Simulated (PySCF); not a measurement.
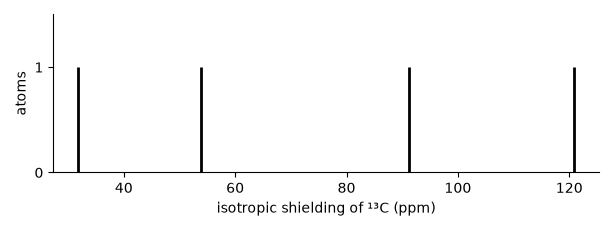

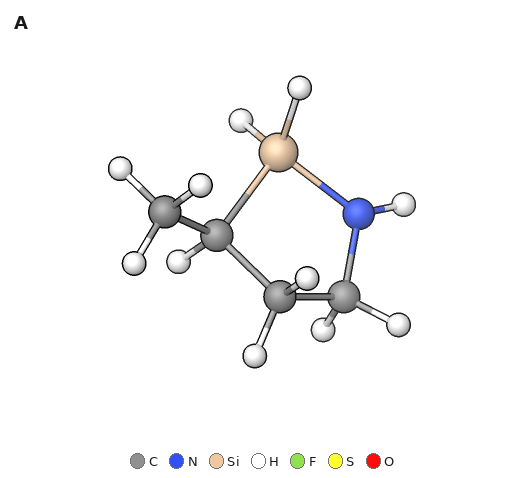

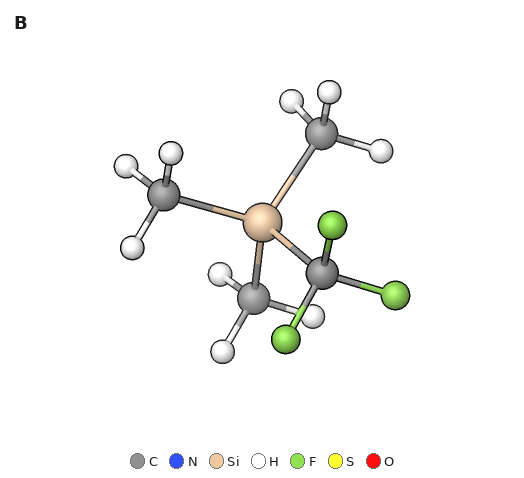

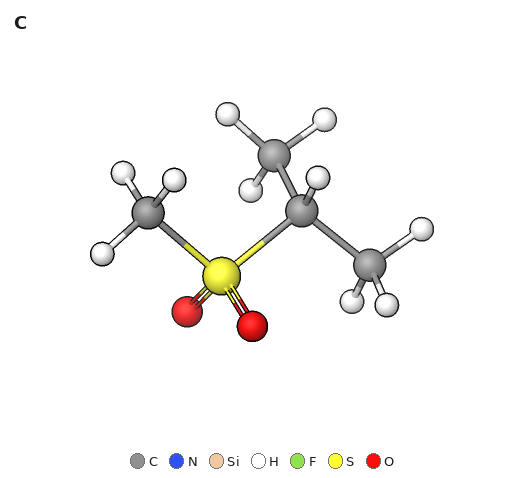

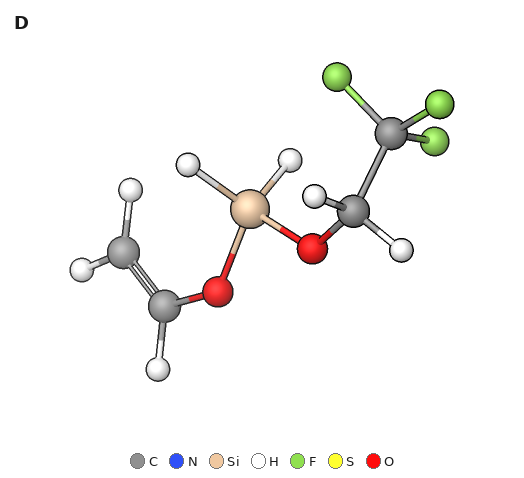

The sticks are computed shieldings of one of the molecules, for one fixed geometry (GFN2-xTB) with near-equal lines merged to their mean. Low shielding means a high chemical shift. Method: GIAO PBE0/pcSseg-1 NMR shielding, non-relativistic, gas phase (PySCF 2.14.0).

Question: Match the spectrum to a structure.

Answer: D, `C=CO[SiH2]OCC(F)(F)F`. Its 4 C atoms give lines at 31.8, 53.9, 91.3, 120.9 ppm.

The geometry is semi-empirical. Around Si such bond lengths and angles can be off by a tenth of an ångström or more and by several degrees, and values that hang on the shape move with them.

Cost: 4 timed runs behind this (PBE0/pcSseg-1 NMR shielding; inputs of 17 atoms) took 20 to 40 s of wall time each, on one thread (processor not recorded).
